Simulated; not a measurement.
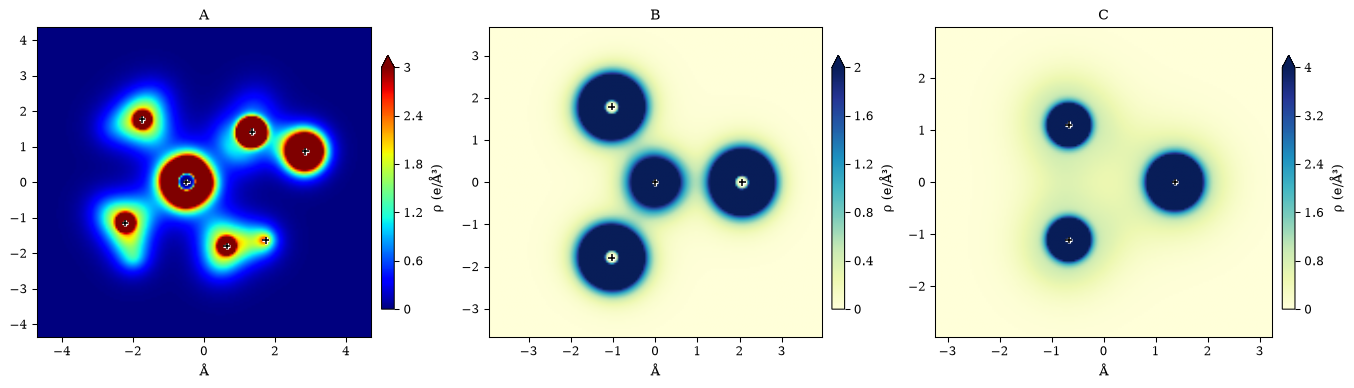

The electron density of 3 systems, each on a plane through atoms (crosses mark nuclei in the plane).

The calculation used RKS PBE0-D4/def2-TZVP.

System 1: AsP$_{3}$ (PPPAs tetrahedron), the plane of atoms P3, P1 and As4. Geometry: r2SCAN-D4/def2-SVP.

```xyz
4

P    -0.4262   -0.2246    1.2806
P     0.1059   -1.2088   -0.6323
P     1.2464    0.5616    0.0578
As   -0.9260    0.8718   -0.7061
```

System 2: Ag$_{3}$O (charge +1), the molecular plane. Geometry: B3LYP-D4/def2-SVP; core potentials replace the inner electrons of Ag.

```xyz
4

Ag    1.7595   -1.0884    0.0310
Ag   -1.7859   -0.9352   -0.4660
Ag    0.0370    2.0368    0.3638
O    -0.0105   -0.0132    0.0712
```

System 3: C$_{3}$H$_{9}$AuF$_{3}$P, the plane of atoms Au1, P14 and F15. Geometry: PBE-D4/def2-SVP; core potentials replace the inner electrons of Au; not at a stationary point (largest force 1.9 eV/Å).

```xyz
17

Au   -0.0567    0.0929    0.0020
C     2.1030    0.1184    0.0794
H     2.5067   -0.0113   -0.9462
H     2.5335   -0.6715    0.7283
H     2.4343    1.1009    0.4669
C    -0.0247    2.1620   -0.1252
H    -1.0135    2.5508   -0.4276
H     0.7562    2.4581   -0.8508
H     0.2441    2.5406    0.8806
C    -2.1939    0.1838   -0.0940
H    -2.4881    0.5883   -1.0836
H    -2.5578    0.8760    0.6913
H    -2.6810   -0.8009    0.0457
P     0.0496   -2.2274    0.1332
F    -1.2621   -3.1465    0.1968
F     0.8440   -2.8542    1.3739
F     0.8064   -2.9601   -1.0707
```

Which map belongs to which system?

Panel A is system 3, C$_{3}$H$_{9}$AuF$_{3}$P: the plane holds Au, C, H, P and F. P–F (1.60 Å): the density is about 1.4 e/Å³ at the midpoint. Panel B is system 2, Ag$_{3}$O: the plane holds Ag and O. Ag–O (2.07 Å): ρ is about 0.64 e/Å³ halfway. Panel C is system 1, AsP$_{3}$: the plane holds P and As. P–P (2.22 Å): ρ is about 0.71 e/Å³ halfway.

Time and hardware: 3 timed runs behind this (PBE0-D4/def2-TZVP single point; inputs of 4 to 17 atoms) needed 2.2 to 24 s of wall time each, on 4 threads of various Arm Neoverse processors. Launch command of the longest: `dft run in.yaml --threads 4 --pin off --events-out ev --progress --plain --max-ram 4787MiB`. The hosts were shared with other jobs. The program was a development build.
